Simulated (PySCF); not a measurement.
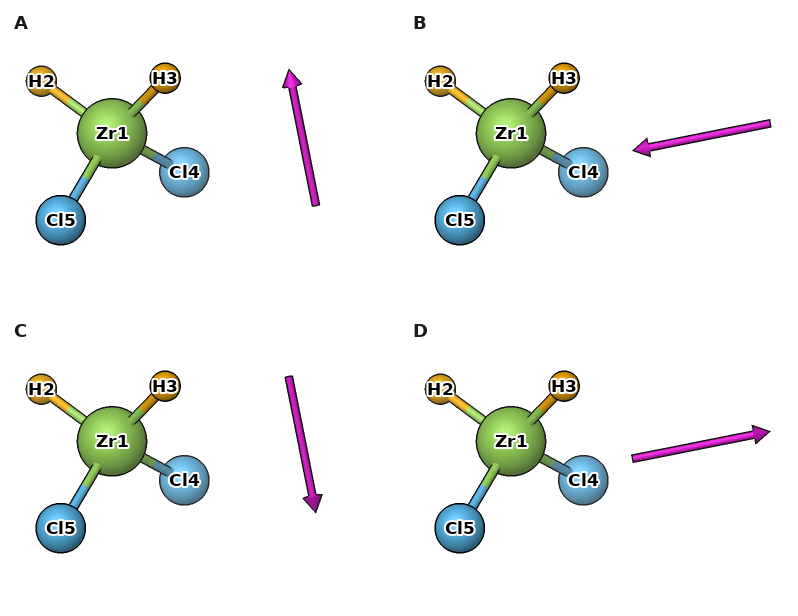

The same molecule four times, each with an arrow. Charge 0, singlet. The computed structure is the end point of a PBE0-D3(BJ)/def2-SVP optimisation. No frequency run is at hand to confirm it as a minimum. Method: KT2/pcSseg-1 (def2-TZVP on Zr), gas phase, core potentials on Zr (PySCF 2.14.0).

### Which arrow points along the dipole moment, from the negative to the positive end?

A. The dipole moment is 0.36 D; it points from the side of Cl4, Cl5 to the side of H2, H3 (the outermost atoms at the two ends).

The KT2/pcSseg-1 Zr:def2-TZVP NMR shielding run behind this (5 atoms in its input) took 7 s on one thread (processor not recorded).
